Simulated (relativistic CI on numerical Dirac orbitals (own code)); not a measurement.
Relativistic CI calculation for Ru⁴⁺

Ru⁴⁺. Computed at this level: Dirac-Coulomb-Breit CI, KLI orbitals optimised for each configuration, model QED (radiative potential, 1s self-energy scaled to tabulated hydrogen-like ionisation energies), valence Slater integrals scaled by 0.9, multiplet model of core-to-valence dipole absorption in a parametric crystal field (relativistic CI on numerical Dirac orbitals, in-house).

### Input file
```
atom Ru  Z=44  charge=4  electrons=40
nucleus A=102  rms_radius_fm=4.4809
hamiltonian dirac-coulomb  breit=on  qed=on  c_scale=1
orbitals kli  potential=per-configuration
slater_scale 0.9
correlation none
mixing on
configurations
  [Kr] 4d4
  [He] 2s2 2p5 3s2 3p6 3d10 4s2 4p6 4d5
end
absorption L2,3 T=80 lorentz=1.6 gauss=0.5
crystal_field D4h 10Dq=48300 Ds=-850 Dt=480
```

Hardware: 1 CPU thread, shared host.

The program writes its results to a structured record and prints no log; tables and figures of this report are taken from that record.

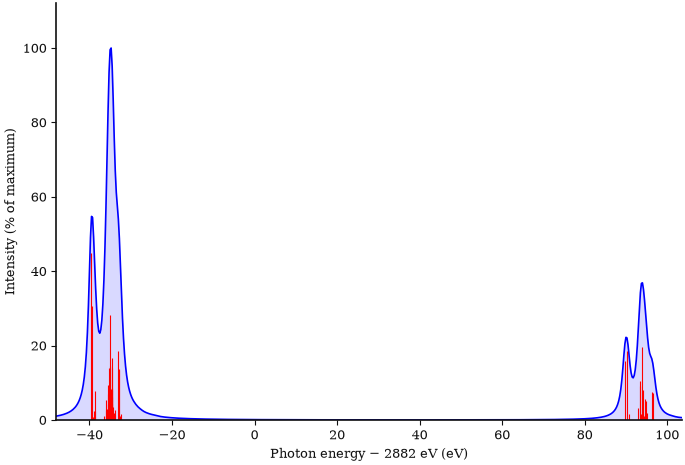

Figure 1. L₂,₃ X-ray absorption of Ru V (Ru⁴⁺), [Kr] 4d⁴, in a field of D4h symmetry with 10Dq = 48,300, Ds = −850, Dt = 480 cm⁻¹. Sticks are the strongest transitions, on a scale of their own. Multiplet model: relativistic Dirac–Coulomb–Breit theory, one configuration a step, Slater integrals scaled by 0.9, 80 K, Voigt broadening (Lorentzian 1.6 eV, Gaussian 0.5 eV full widths), computed with a radial Dirac CI code. The main maxima lie at 2842.6 eV (55), 2847.1 eV (100), 2972.1 eV (22) and 2975.9 eV (37), heights in % of the largest; the centroid is at 2881.7 eV. The lower edge holds 0.73 of the intensity (branching ratio, edges parted at 2915 eV), and the core spin-orbit splitting of the orbitals is 133 eV. The ground state has S = 1.00.

### Results in brief

```
quantity      value
 outcome  converged
CPU time      1.5 s
```

### Notes

To bear in mind: free-ion energies, so absolute edge positions are off by a few eV from solids.
